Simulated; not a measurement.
GaNH6O: several calculations on one system

### Relaxation

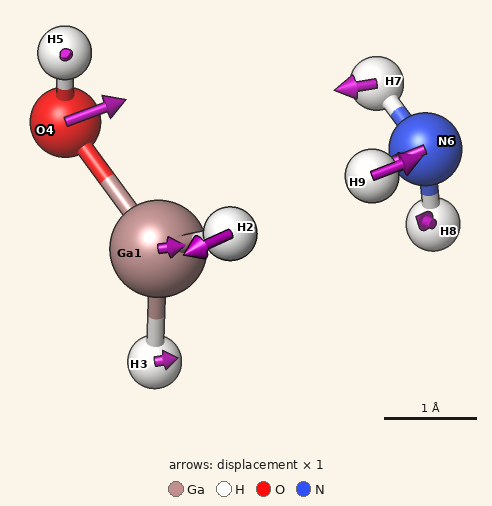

A relaxation of GaNH6O. The starting structure is drawn; purple arrows show the displacements, at their true length. The two geometries are superimposed by the best rigid fit.

Style: ball-and-stick. Shown face on.

The run was meant to prepare an end point of a later path (reaction) calculation, from a guessed geometry; whether the relaxed structure still is that end point isn't judged here.

Computed with an electronic-structure code, RKS PBE/def2-SVP. Set-up: no spin polarisation; force threshold 0.03 eV/Å; at most 50 steps.

Describe the change and its energy.

The largest move after the best rigid fit is that of O4, 0.72 Å. By element the largest moves are O 0.72 Å, N 0.70 Å, H 0.65 Å, Ga 0.31 Å. Some distances before and after: Ga1–N6 3.122 → 2.153 Å, Ga1–O4 1.810 → 1.861 Å, N6–H9 1.045 → 1.028 Å, Ga1–H3 1.567 → 1.585 Å. New bonds form, among them: Ga1–N6 (3.12 → 2.15 Å). Bond angles that change, for instance: H2–Ga1–H3 128.9° → 124.9°, H2–Ga1–O4 118.4° → 115.8°. Among other motions, groups turn about Ga1–O4 by about 35°. Over 15 geometry steps the energy falls by 20.1 kcal/mol. The largest force component goes from 0.69 to 0.0097 eV/Å. Cost: 24 s on 2 threads of Arm Neoverse V2 (shared host), peak memory 0.13 GiB.

### Relaxation

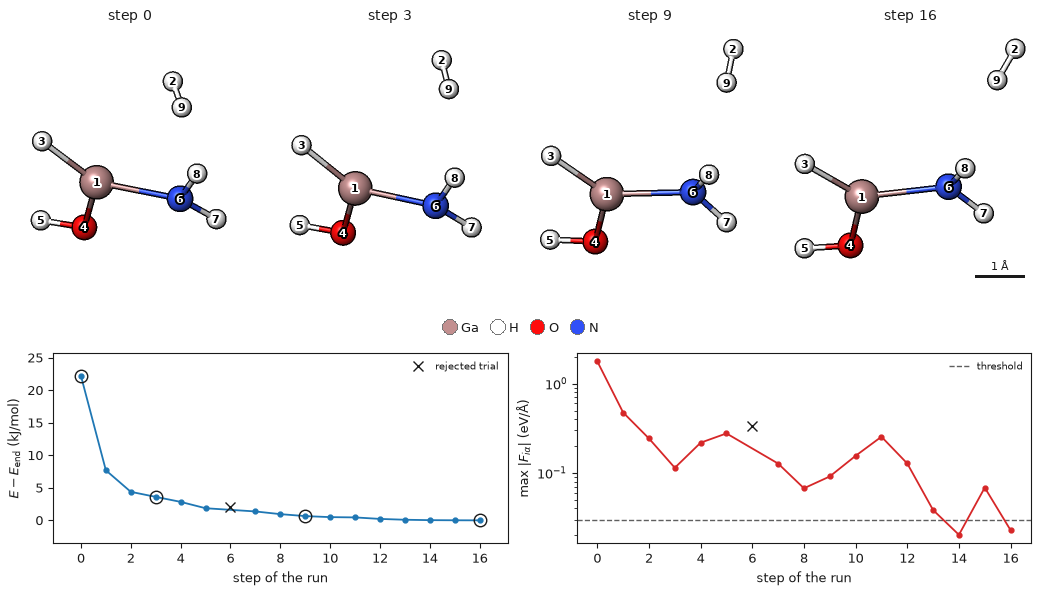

Frames of a relaxation of GaNH6O, marked on the history of the run. Style: ball-and-stick. Shown at a tilt.

The run was meant to prepare an end point of a later path (reaction) calculation, from a guessed geometry; whether the relaxed structure still is that end point isn't judged here.

Computed with an electronic-structure code, RKS PBE/def2-SVP. Settings: no spin polarisation; force threshold 0.03 eV/Å; at most 50 steps.

Q: Describe the path.

A: The atom that moves furthest after the best rigid fit is H2 (1.47 Å). By element the largest moves are H 1.47 Å, O 0.47 Å, N 0.46 Å, Ga 0.42 Å. Some distances before and after: Ga1–N6 1.888 → 1.824 Å, H2–H9 0.726 → 0.773 Å, Ga1–O4 1.802 → 1.807 Å. Over 15 accepted moves (16 points after the start) the energy falls by 22.2 kJ/mol. Largest force component: 1.8 eV/Å at the start, 0.023 eV/Å at the end. The line search rejected the trial step at point 6 of the run, counted from 0. The forces were under the threshold at step 14 (counted from 0), but the run went on from there. From step 0 to 3: H2 moves most (0.49 Å), energy −18.6 kJ/mol. From step 3 to 9: H2 moves most (0.68 Å), energy −2.95 kJ/mol. From step 9 to 16: H2 moves most (0.45 Å), energy −0.65 kJ/mol.

| step | E − E(0), kJ/mol | largest force component, eV/Å | note |
| --- | --- | --- | --- |
| 0 | 0.00 | 1.7740 |  |
| 1 | -14.51 | 0.4749 |  |
| 2 | -17.82 | 0.2431 |  |
| 3 | -18.60 | 0.1142 |  |
| 4 | -19.37 | 0.2181 |  |
| 5 | -20.35 | 0.2770 |  |
| 6 | -20.21 | 0.3371 | rejected |
| 7 | -20.84 | 0.1273 |  |
| 8 | -21.25 | 0.0673 |  |
| 9 | -21.55 | 0.0913 |  |
| 10 | -21.71 | 0.1555 |  |
| 11 | -21.76 | 0.2544 |  |
| 12 | -21.99 | 0.1276 |  |
| 13 | -22.12 | 0.0384 |  |
| 14 | -22.18 | 0.0203 |  |
| 15 | -22.20 | 0.0684 |  |
| 16 | -22.21 | 0.0228 |  |

Limits of the set-up: the start holds two separate molecules, 2.3 Å apart at their closest, whose relative position is a soft coordinate and is computed without a dispersion correction.

### Path

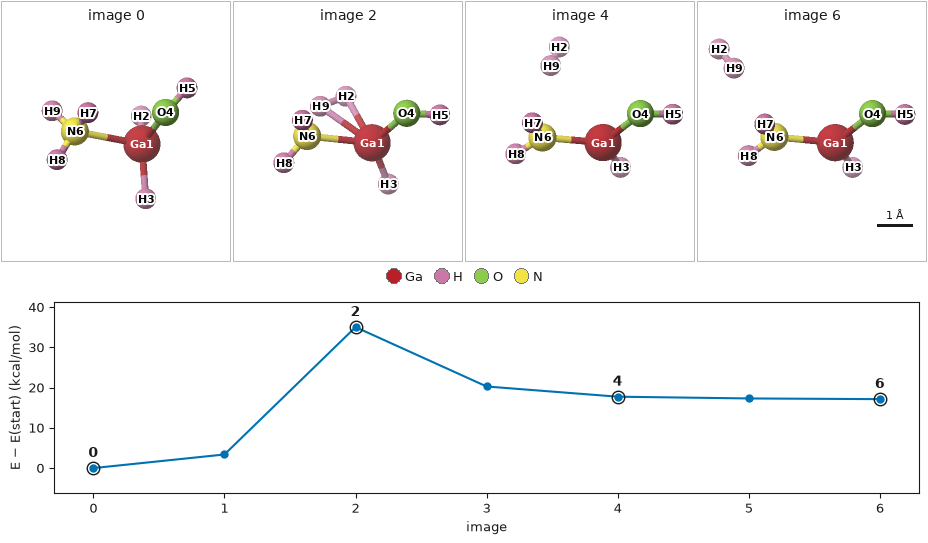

NEB run on GaNH6O. Images are numbered from 0 (start) to 6 (end). Style: ball-and-stick. Shown from a free direction.

Theory: RKS PBE/def2-SVP. Settings: 5 movable images; climbing image; force threshold 0.05 eV/Å; iteration limit 60; starting path through a guess of the saddle point.

What happens along the path, and what is the barrier?

Forward barrier 35.0 kcal/mol, backward barrier 17.9 kcal/mol, with image 2 at the top; the reaction energy is +17.1 kcal/mol. Breaking: Ga1–H2 (1.59 → 1.91 at the top → 4.42 Å), N6–H9 (1.03 → 1.45 at the top → 2.58 Å). Forming: H2–H9 (3.09 → 1.00 at the top → 0.77 Å). The band converged in 15 iterations. The largest component of the band force went from 6.9 to 0.036 eV/Å. The climbing image converged on the top of the path. Its vibrational analysis gives one imaginary mode (1102i cm⁻¹), as a transition state must have.
